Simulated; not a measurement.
Mo2C3

Input

```
crystal:
  lattice:
    - [3.9572687888, 0.0, 0.0]
    - [0.0, 3.9572687888, 0.0]
    - [0.0, 0.0, 3.9572687888]
  atoms:
    - { symbol: Mo, position: [0.5, 0.5, 0.5] }
    - { symbol: Mo, position: [0.0, 0.0, 0.0], spin: 1.85 }
    - { symbol: C, position: [0.0, 0.5, 0.5] }
    - { symbol: C, position: [0.5, 0.0, 0.5] }
    - { symbol: C, position: [0.5, 0.5, 0.0] }
basis:
  ecutwfc: 420
kpoints:
  mp_grid: { grid: [10, 10, 10] }
hamiltonian:
  xc: pbe
scf:
  occupations: { method: gaussian, width: 0.1 }
output:
  forces: true
  stress: true
  eigenvalues: true
  populations: true
  write_density: true
  write_potential: true
  elf: true
  volumetric_format: npy
magnetization:
  spin_polarized: true
relax:
  adjacent_minimum: "off"
  f_tol: 0.01
  max_steps: 80
  cell: { stress_tol: 0.05 }
```

Run with:

```sh
dft run input.yaml --threads 1 --pin off --max-ram 2048MiB --backend cpu --events-out ev --progress --plain --runs-dir out
```

Below, planes, directions and counts refer to the conventional cell (a = 3.99 Å, b = 3.99 Å, c = 3.99 Å, α = 90.00°, β = 90.00°, γ = 90.00°).

The fields are those of the run's last geometry, not of the input's.

Space group Pm-3m; a structure generated by program, which may or may not match a known phase; spin-polarised.

Level of theory: DFT PBE, scalar-relativistic, plane waves, PAW.

Question: What can the converged valence pseudo-density, electron localisation function and spin density tell about the bonding?

Answer: Mo–C (1.99 Å): ρ is about 0.98 e/Å³ halfway; the ELF peaks at about 0.90 in the valence shell of C, 0.6 Å from its nucleus, and is about 0.35 at the midpoint.
The largest spin moments sit on Mo: +2.0 μB in one cell of 5 atoms, with smaller moments on C (up to −0.10 μB): parallel main moments, as they must be, since the calculation's own cell holds one magnetic site. The cell of the calculation (5 atoms) carries 1.9 μB of net spin moment.

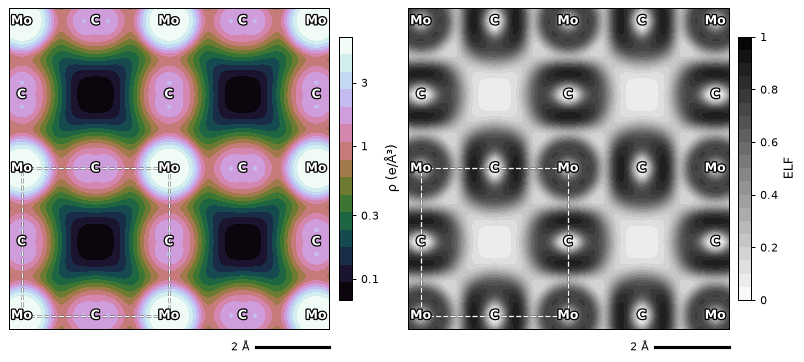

Computed valence pseudo-density and electron localisation function on the (001) plane of the conventional cell, in this order. 

In a PAW calculation such maps are meaningful between the atoms, not at the nuclei.

The PBE cell relaxation behind this (5 atoms in its input) took 44 s of wall time on one thread of Intel Xeon 6975P-C (Granite Rapids), with a peak memory of 0.48 GiB. The host was shared, and the program was a development build.
